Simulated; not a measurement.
# Li6Rh: a trial structure relaxed, part 2 of 3

Aim: relax a trial structure of Li6Rh and see where it ends.

DFT PBE, scalar-relativistic, plane waves, PAW. The steps go on from the part before.

### Step 4. Spin check on a coarse mesh

The input, input.yaml:

```yaml
crystal:
  lattice:
    - [5.4460115899, 0.0, 0.0]
    - [0.0, 5.4460115899, 0.0]
    - [0.0, 0.0, 5.4460115899]
  atoms:
    - { symbol: Li, position: [0.1833228202, 0.5, 0.5] }
    - { symbol: Li, position: [0.5, 0.1833228202, 0.5] }
    - { symbol: Li, position: [0.8166771798, 0.5, 0.5] }
    - { symbol: Li, position: [0.5, 0.8166771798, 0.5] }
    - { symbol: Li, position: [0.5, 0.5, 0.1833228202] }
    - { symbol: Li, position: [0.5, 0.5, 0.8166771798] }
    - { symbol: Rh, position: [0.0, 0.0, 0.0], spin: 1.0 }
basis:
  ecutwfc: 420
kpoints:
  mp_grid: { grid: [4, 4, 4] }
hamiltonian:
  xc: pbe
scf:
  occupations: { method: gaussian, width: 0.1 }
  lower_state_search: "off"
output:
  forces: true
  stress: true
  eigenvalues: true
  populations: true
magnetization:
  spin_polarized: true
```

On the command line:

```console
$ dft run input.yaml --threads 1 --pin off --max-ram 2048MiB --backend cpu --events-out ev --progress --plain --runs-dir out
```

Output (excerpt; [...] marks lines left out):

```text
[...]
SCF converged after 25 iterations
an eigenvalue changed by more than its tolerance at an iteration that met the thresholds in force, so the SCF went on 1 time: the last check found none over its tolerance
Magnetization: 0.7352 μB (17.8676 up, 17.1324 down)
Absolute magnetization: 1.3608 μB (∫|ρ↑−ρ↓|, with the PAW one-centre terms)
[...]
  P = ⅓ Tr σ = 0.3191 GPa (3.191 kbar)
--- Band table (eV; the first three rows and the last of 20) ---
[... band rows left out ...]
[...]
--- Löwdin populations: 7 sites ---
  site symbol       q [e]    m [muB]
     0     Li      2.7840    -0.0250
     1     Li      2.7840    -0.0250
     2     Li      2.7840    -0.0250
     3     Li      2.7840    -0.0250
     4     Li      2.7840    -0.0250
     5     Li      2.7840    -0.0250
     6     Rh     17.3795     1.0352
  spilling = 0.026181 (of n_electrons = 35.000000)
```

Wall time 6.1 s (1 thread of Intel Xeon 6975P-C (Granite Rapids), shared host); peak memory 0.51 GiB.

Site by site:

```csv
atom,moment in the atom's sphere (μB),Löwdin electrons
Li1,-0.01,2.78
Li2,-0.01,2.78
Li3,-0.01,2.78
Li4,-0.01,2.78
Li5,-0.01,2.78
Li6,-0.01,2.78
Rh7,1.04,17.38
```

The Löwdin counts miss 0.92 of the 35 electrons, which the atomic orbitals do not span, so they are no charges.

The same cell is solved with trial moments on Rh. The largest site moment that stays is 1.04 μB and the cell's total 0.74 μB. The workflow keeps spin only above 0.25 μB on a site, so spin is kept from here on.

### Step 5. Relaxation on the finer mesh

The end of the coarse run is made exact in the group found at a tolerance of 0.06 Å and reduced to its primitive cell.

Edit input.yaml of step 4 so:

```diff
@@ -12,3 +12,3 @@
     - { symbol: Li, position: [0.5, 0.5, 0.8166771798] }
-    - { symbol: Rh, position: [0.0, 0.0, 0.0], spin: 1.0 }
+    - { symbol: Rh, position: [0.0, 0.0, 0.0], spin: 1.15 }
 basis:
@@ -16,3 +16,3 @@
 kpoints:
-  mp_grid: { grid: [4, 4, 4] }
+  mp_grid: { grid: [8, 8, 8] }
 hamiltonian:
@@ -21,3 +21,2 @@
   occupations: { method: gaussian, width: 0.1 }
-  lower_state_search: "off"
 output:
@@ -27,3 +26,12 @@
   populations: true
+  write_density: true
+  write_potential: true
+  elf: true
+  volumetric_format: npy
 magnetization:
   spin_polarized: true
+relax:
+  adjacent_minimum: "off"
+  f_tol: 0.01
+  max_steps: 80
+  cell: { stress_tol: 0.05 }
```

On the command line:

```console
$ dft run input.yaml --threads 1 --pin off --max-ram 2048MiB --backend cpu --events-out ev --progress --plain --runs-dir out
```

Output:

```text
Warning: RAYON_NUM_THREADS=1 ignored (pool sized by the plan → 1); use --threads N
[... 9 set-up lines as earlier in the session ...]
Crystal: 7 atoms, lattice volume = 161.523 Å³
Basis set: ecut = 420 eV, 3119 PW (Γ), exchange–correlation on 80×80×80 points (8 copies of the dense FFT grid, shifted against one another)
Bands: 26, of which v1, the nominal top of the filled ones, is band 18 counted from 1 (17 counted from 0)
[... 1 set-up line as earlier in the session ...]
Space group: Pm-3m (ITA 221), of the structure as read, at distance tolerance 5.4e-5 Å
Magnetic group: BNS 221.92 (UNI 1594), of the structure as read, at distance tolerance 5.4e-5 Å
k-points: 35 of 512
[... 5 set-up lines as earlier in the session ...]
Initial density: superposition of atomic densities (chi_scale 0.1, normalization cell, long waves kept (reshape's long-wave potential 0.05 eV rms))
Starting moments: Σ|m| = 1.15 μB on 1 of 7 sites
[... 2 set-up lines as earlier in the session ...]
SCF iter   1: F=—  HF=-7626.279769 eV  |F-HF|=—  |Δ(HF+E_count)|=         —  Δρ=6.03e-2 (↑4.94e-2 ↓6.03e-2)  dr2=5.59e1  dr2_m=1.52e-1  M=1.389 μB ∫|m|=1.669 μB  β_m=0.30  ethr=3.10e-3  ⟨swp⟩=6.5  Hψ=8671  notcnv=0
Mixer restart at iter 1: flushing history
preconditioner: auto → Kerker (q_TF=auto, 2.114 Å⁻¹)  [metal: Δε(μ)=0.006 eV  Ē_g=3.078 eV  σ=0.100 eV  W_gap=0.04  n_scr=26 (ndim 8)  ℏωp=11.3 eV  f_vac=0.000  D(μ)=6.79/eV (n_scr^D=56)]
spin=Collinear: Kerker preconditioning applied to the charge; magnetization (m = ρ↑ − ρ↓) channel mixes plain (no charge-response kernel on spin).
SCF iter   2: F=—  HF=-7625.609898 eV  |F-HF|=—  |Δ(HF+E_count)|=   6.70e-1  Δρ=3.05e-2 (↑1.90e-2 ↓3.05e-2)  dr2=1.48e1  dr2_m=2.18e-1  M=1.277 μB ∫|m|=1.746 μB  β_m=0.40  ethr=3.10e-3  ⟨swp⟩=3.4  Hψ=4546  notcnv=0  defer=127
SCF iter   3: F=—  HF=-7623.294565 eV  |F-HF|=—  |Δ(HF+E_count)|=    2.32e0  Δρ=1.38e-2 (↑1.38e-2 ↓1.38e-2)  dr2=2.69e0  dr2_m=3.68e-2  M=1.120 μB ∫|m|=1.812 μB  β_m=0.69  ethr=3.10e-3  ⟨swp⟩=2.2  Hψ=3261  notcnv=0  defer=183
SCF iter   4: F=—  HF=-7623.046479 eV  |F-HF|=—  |Δ(HF+E_count)|=   2.48e-1  Δρ=5.70e-3 (↑3.81e-3 ↓5.70e-3)  dr2=1.96e-1  dr2_m=6.34e-3  M=0.919 μB ∫|m|=1.723 μB  β_m=0.85  ethr=3.10e-3  ⟨swp⟩=2.1  Hψ=3529  notcnv=0  defer=188
SCF iter   5: F=—  HF=-7623.158493 eV  |F-HF|=—  |Δ(HF+E_count)|=         —  Δρ=9.49e-3 (↑2.14e-3 ↓9.49e-3)  dr2=2.05e-1  dr2_m=4.67e-2  M=0.662 μB ∫|m|=1.385 μB  β_m=0.85  ethr=5.59e-4  ⟨swp⟩=2.1  Hψ=2583  notcnv=0  defer=185
Mixer restart at iter 5: flushing history
SCF iter   6: F=—  HF=-7623.151883 eV  |F-HF|=—  |Δ(HF+E_count)|=   6.61e-3  Δρ=3.93e-3 (↑3.93e-3 ↓2.70e-3)  dr2=5.82e-2  dr2_m=1.47e-3  M=0.681 μB ∫|m|=1.387 μB  β_m=0.77  ethr=5.59e-4  ⟨swp⟩=2.0  Hψ=3024  notcnv=0  defer=188
SCF iter   7: F=—  HF=-7623.152212 eV  |F-HF|=—  |Δ(HF+E_count)|=   3.29e-4  Δρ=2.15e-3 (↑5.00e-4 ↓2.15e-3)  dr2=1.28e-2  dr2_m=2.10e-3  M=0.650 μB ∫|m|=1.338 μB  β_m=0.81  ethr=1.66e-4  ⟨swp⟩=2.0  Hψ=3090  notcnv=0  defer=183
SCF iter   8: F=—  HF=-7623.150467 eV  |F-HF|=—  |Δ(HF+E_count)|=   1.75e-3  Δρ=2.54e-4 (↑2.48e-4 ↓2.54e-4)  dr2=5.18e-4  dr2_m=3.22e-5  M=0.664 μB ∫|m|=1.346 μB  β_m=0.90  ethr=3.67e-5  ⟨swp⟩=1.5  Hψ=2153  notcnv=0  defer=183
SCF iter   9: F=—  HF=-7623.150661 eV  |F-HF|=—  |Δ(HF+E_count)|=   1.94e-4  Δρ=2.38e-4 (↑1.30e-4 ↓2.38e-4)  dr2=1.54e-4  dr2_m=3.40e-5  M=0.665 μB ∫|m|=1.343 μB  β_m=0.95  ethr=1.48e-6  ⟨swp⟩=2.2  Hψ=2264  notcnv=0  defer=183
SCF iter  10: F=—  HF=-7623.150665 eV  |F-HF|=—  |Δ(HF+E_count)|=   4.16e-6  Δρ=1.03e-4 (↑2.81e-5 ↓1.03e-4)  dr2=2.46e-5  dr2_m=5.29e-6  M=0.663 μB ∫|m|=1.339 μB  β_m=0.98  ethr=4.41e-7  ⟨swp⟩=1.7  Hψ=2037  notcnv=0  defer=183
SCF iter  11: F=—  HF=-7623.150734 eV  |F-HF|=—  |Δ(HF+E_count)|=   6.90e-5  Δρ=1.65e-5 (↑7.03e-6 ↓1.65e-5)  dr2=4.29e-7  dr2_m=1.72e-7  M=0.663 μB ∫|m|=1.338 μB  β_m=0.98  ethr=7.02e-8  ⟨swp⟩=1.9  Hψ=2120  notcnv=0  defer=183
SCF iter  12: F=—  HF=-7623.150734 eV  |F-HF|=—  |Δ(HF+E_count)|=   9.60e-9  Δρ=9.58e-6 (↑2.29e-6 ↓9.58e-6)  dr2=1.99e-7  dr2_m=4.61e-8  M=0.663 μB ∫|m|=1.338 μB  β_m=0.95  ethr=1.23e-9  ⟨swp⟩=2.3  Hψ=2919  notcnv=0  defer=183
SCF iter  13: F=—  HF=-7623.150734 eV  |F-HF|=—  |Δ(HF+E_count)|=   6.87e-9  Δρ=3.18e-6 (↑9.96e-7 ↓3.18e-6)  dr2=2.02e-8  dr2_m=5.83e-9  M=0.663 μB ∫|m|=1.338 μB  β_m=0.98  ethr=5.69e-10  ⟨swp⟩=1.5  Hψ=1974  notcnv=0  defer=183
SCF iter  14: F=—  HF=-7623.150734 eV  |F-HF|=—  |Δ(HF+E_count)|=   1.88e-9  Δρ=6.79e-7 (↑1.71e-7 ↓6.79e-7)  dr2=9.71e-10  dr2_m=2.37e-10  M=0.663 μB ∫|m|=1.338 μB  β_m=0.99  ethr=5.76e-11  ⟨swp⟩=1.6  Hψ=2065  notcnv=0  defer=183
SCF iter  15: F=-7623.150734 eV  HF=-7623.150734 eV  |F-HF|=2.22e-10  |Δ(HF+E_count)|=  1.21e-10  Δρ=2.39e-7 (↑4.03e-8 ↓2.39e-7)  dr2=2.58e-10  dr2_m=1.75e-11  M=0.663 μB ∫|m|=1.338 μB  ethr=2.78e-12  ⟨swp⟩=9.9  Hψ=10156  notcnv=0
SCF 1 converged in 15 iterations: F = -7623.150734 eV  dr2 = 2.58e-10
relax step   1: F+E_penalty+E_count = -7623.15073390 eV  Δ(F+E_penalty+E_count) = +0.000e0 eV  max|allowed force component| = 1.243e-2 eV/Å  Δτ_max = 0.0000 Å  P = +0.280 GPa  Ω = 161.523 Å³  (15 SCF iters, dr2 threshold 1.00e-7 eV, accepted)
[... 19 lines left out ...]
relax step   2: F+E_penalty+E_count = -7623.15268887 eV  Δ(F+E_penalty+E_count) = -1.955e-3 eV  max|allowed force component| = 3.777e-2 eV/Å  Δτ_max = 0.0006 Å  P = +0.206 GPa  Ω = 162.916 Å³  energy of the carried Pulay correction = -6.340e-5 eV  (9 SCF iters, dr2 threshold 1.96e-7 eV, accepted)
[... 16 lines left out ...]
relax step   3: F+E_penalty+E_count = -7623.13848209 eV  Δ(F+E_penalty+E_count) = +1.421e-2 eV  max|allowed force component| = 2.170e-1 eV/Å  Δτ_max = 0.0369 Å  P = -0.037 GPa  Ω = 179.563 Å³  energy of the carried Pulay correction = -7.813e-4 eV  (10 SCF iters, dr2 threshold 1.06e-7 eV, rejected (line search))
[... 19 lines left out ...]
relax step   4: F+E_penalty+E_count = -7623.15814366 eV  Δ(F+E_penalty+E_count) = -5.455e-3 eV  max|allowed force component| = 8.637e-4 eV/Å  Δτ_max = 0.0107 Å  P = -0.014 GPa  Ω = 171.014 Å³  energy of the carried Pulay correction = -4.216e-4 eV  (13 SCF iters, accepted)
[... 18 lines left out ...]
relax step   5: F+E_penalty+E_count = -7623.15849867 eV  Δ(F+E_penalty+E_count) = -3.550e-4 eV  max|allowed force component| = 8.591e-4 eV/Å  Δτ_max = 0.0000 Å  P = -0.016 GPa  Ω = 171.014 Å³  stress off target by 1.60e-2 GPa  SCF on the basis re-selected at this cell (its energy is not comparable with the rows above)  (13 SCF iters)
basis re-selected at this cell: Δ(F+E_penalty+E_count) = -3.550e-4 eV, ΔP = -0.002 GPa vs the last step (what re-selecting the basis moved, of the pressure what is left beyond the Pulay correction that the steps carried, after the strain that the cell walked since its last selection, with what the two solves' SCF thresholds leave and, on support functions, any second-order correction that the steps lacked; it is no measure of the basis error at this ecutwfc). This SCF's stress stands 1.60e-2 GPa from its target on what of the cell is left free (relax.cell.stress_tol is 5.00e-2 GPa) and its largest allowed force component is 8.59e-4 eV/Å (relax.f_tol is 1.00e-2 eV/Å): within both
SCF converged after 13 iterations
Magnetization: 0.6968 μB (17.8484 up, 17.1516 down)
Absolute magnetization: 1.4342 μB (∫|ρ↑−ρ↓|, with the PAW one-centre terms)
Spin contamination: 0.2000 ħ² per cell (⟨S²⟩ above its minimum at these occupations)
Per-site moments (μB) at R_I (Å): [(-0.008389639056704368, 0.8479917139355236), (-0.00838963905670443, 0.8479917139355236), (-0.008389639056704394, 0.8479917139355236), (-0.00838963905670443, 0.8479917139355236), (-0.008389639056704371, 0.8479917139355236), (-0.008389639056704385, 0.8479917139355236), (1.0617063589843165, 1.6736207767987232)]
Free energy (F): -7623.158499 eV
Harris-Foulkes:  -7623.158499 eV  (|F-HF|=4.09e-11)
Internal energy: -7623.133457 eV  (E = F + TS)
E sigma→0 (E₀):  -7623.145978 eV
Entropy (-TS):   -0.025041 eV (-3.577 meV/atom)
Fermi energy:    1.518068 eV
--- Per-component energies (eV) ---
  E_band       = -953.836146
  E_kinetic    = 699.890476
  E_local      = -4223.868387  (includes V_loc(G=0)·N_el)
  E_nonlocal   = 163.387759
  E_hartree    = 1553.649950
  E_xc         = -276.810431
  E_vxc        = -348.604238  (∫ρ·V_xc dr)
  E_paw        = -3716.443749  (= ΣΔE_a)
  E_vpaw       = -351.942152  (= ΣTr[D̂ρ^β])
  E_aug_tail   = 0.000978  (compensation charges beyond the density's cutoff)
  E_ewald      = -1822.940053
  E_smearing   = -0.025041  (= −TS)
  E_closure    = -0.000000  (closes the sum)
  Σ components = -7623.158499   (vs F -7623.158499, Δ=0.00e0)
--- Forces (eV/Å), atoms counted from 1 ---
  atom   1  Li    -0.00085912     0.00000000    -0.00000000
  atom   2  Li     0.00000000    -0.00085912    -0.00000000
  atom   3  Li     0.00085912     0.00000000     0.00000000
  atom   4  Li    -0.00000000     0.00085912     0.00000000
  atom   5  Li    -0.00000000    -0.00000000    -0.00085912
  atom   6  Li     0.00000000     0.00000000     0.00085912
  atom   7  Rh    -0.00000000     0.00000000     0.00000000
  max |Σ_I F_I| component: 4.99e-18 eV/Å
--- Stress (GPa, compression-positive) ---
       -0.016050       0.000000      -0.000000
       -0.000000      -0.016050      -0.000000
       -0.000000      -0.000000      -0.016050
  P = ⅓ Tr σ = -0.0160 GPa (-0.160 kbar)
--- Band table (eV; the first three rows and the last of 70) ---
  k-point 0 ↑: bands = ["-75.8020", "-45.9882", "-45.9086", "-45.9086", "-45.8035", "-45.8035", "-45.8035", "-43.7484", "-43.7484", "-43.7484", "-1.5678", "0.3160", "0.3160", "0.7152", "0.7152", "0.7152", "1.0915", "1.8927", "1.8927", "1.8927", "3.5773", "3.5773", "5.1408", "5.8231", "5.8231", "5.8231"]
[... 3 lines left out ...]
--- Relaxed structure (4 steps of the walk, 3 accepted, 1 SCFs on fresh bases) ---
  F+E_penalty+E_count = -7623.15849867 eV   max|allowed force component| = 8.591e-4 eV/Å   (the final SCF, on the basis selected at the relaxed cell)
  cell:  # Å, volume = 171.0141 Å³
    - [5.550651268295063, -8.746931830758697e-34, 8.345696425678021e-34]
    - [-4.895071941984224e-34, 5.550651268295063, 0.0]
    - [9.950638046000717e-34, -1.2839532962581572e-34, 5.550651268295063]
  atoms:
    - { symbol: Li, position: [0.1851798454778426, 0.49999999999999994, 0.49999999999999994] }
    - { symbol: Li, position: [0.49999999999999994, 0.1851798454778426, 0.49999999999999994] }
    - { symbol: Li, position: [0.8148201545221573, 0.49999999999999994, 0.49999999999999994] }
    - { symbol: Li, position: [0.49999999999999994, 0.8148201545221573, 0.49999999999999994] }
    - { symbol: Li, position: [0.49999999999999994, 0.49999999999999994, 0.1851798454778426] }
    - { symbol: Li, position: [0.49999999999999994, 0.49999999999999994, 0.8148201545221573] }
    - { symbol: Rh, position: [-5.688053434481569e-21, -5.688053434481678e-21, -5.6880534344815944e-21] }
--- Löwdin populations: 7 sites ---
  site symbol       q [e]    m [muB]
     0     Li      2.7846    -0.0328
     1     Li      2.7846    -0.0328
     2     Li      2.7846    -0.0328
     3     Li      2.7846    -0.0328
     4     Li      2.7846    -0.0328
     5     Li      2.7846    -0.0328
     6     Rh     17.3786     1.0510
  spilling = 0.026105 (of n_electrons = 35.000000)
```

Run time: 64 s. Hardware: 1 thread of Intel Xeon 6975P-C (Granite Rapids), shared host; peak memory 0.66 GiB.

The steps of the relaxation:

| step | energy from step 1 (eV/cell) | largest force component (eV/Å) | pressure (GPa) | volume (Å³) |
| --- | --- | --- | --- | --- |
| 1 | 0.0000 | 0.0124 | 0.28 | 161.52 |
| 2 | -0.0020 | 0.0378 | 0.21 | 162.92 |
| 3 | 0.0123 | 0.2170 | -0.04 | 179.56 |
| 4 | -0.0074 | 0.0009 | -0.01 | 171.01 |
| 5 | -0.0078 | 0.0009 | -0.02 | 171.01 |

Step 1 is the start. Step 5 repeats the geometry before it on a plane-wave basis chosen anew for that cell, so its energy need not be comparable with the rows above. Step 3 was tried and not accepted.

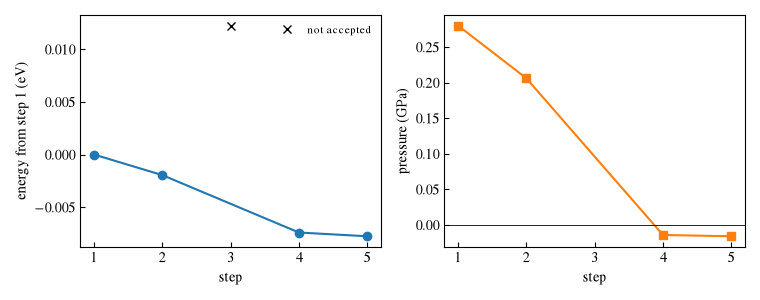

Energy and pressure along the relaxation.

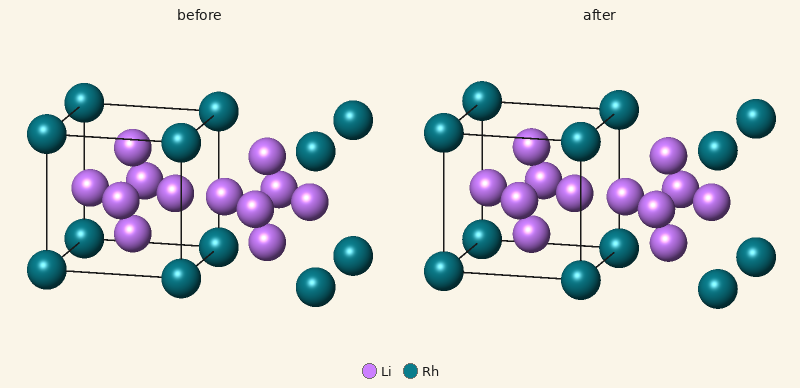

The structure before (left) and after (right) the relaxation, drawn at the same scale.

|  | before | after | change |
| --- | --- | --- | --- |
| a (Å) | 5.446 | 5.551 | +1.9 % |
| b (Å) | 5.446 | 5.551 | +1.9 % |
| c (Å) | 5.446 | 5.551 | +1.9 % |
| volume (Å³/atom) | 23.07 | 24.43 | +5.9 % |
| shortest distance (Å) | 1.997 | 2.056 | +3.0 % |
| space group (0.01 Å) | Pm-3m | Pm-3m | same |

The run keeps the 48 symmetry operations of the start, so it could not have lowered the symmetry.

Per atom:

```csv
atom,moment in the atom's sphere (μB),Löwdin electrons
Li1,-0.01,2.78
Li2,-0.01,2.78
Li3,-0.01,2.78
Li4,-0.01,2.78
Li5,-0.01,2.78
Li6,-0.01,2.78
Rh7,1.06,17.38
```

The Löwdin counts miss 0.91 of the 35 electrons, which the atomic orbitals do not span, so they are no charges.

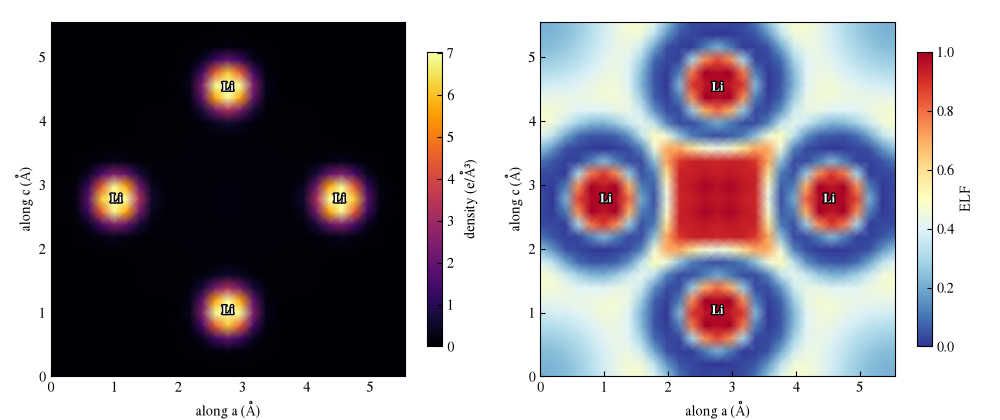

Density (left) and ELF (right) in a lattice plane of the grid's cell (edges 5.55 and 5.55 Å, at 0.500 of the third edge), which holds Li. Only atoms in the plane are labelled; the density scale stops at 7.03 e/Å³. Both are smooth fields of the valence electrons: close to the nuclei they are not physical.

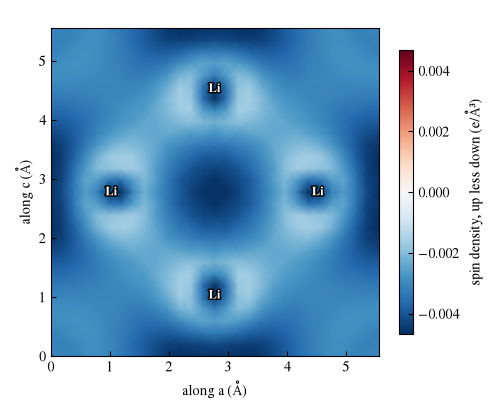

Spin density in a lattice plane of the grid's cell (edges 5.55 and 5.55 Å, at 0.500 of the third edge), which holds Li.

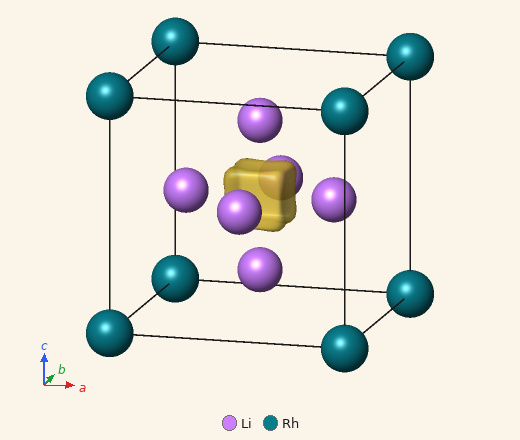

Surface of ELF = 0.85, drawn in one cell.

Maxima of ELF outside the ion cores: 1.00 between the atoms, 1.6 Å from Li.

(Part 2 of 3 ends here.)
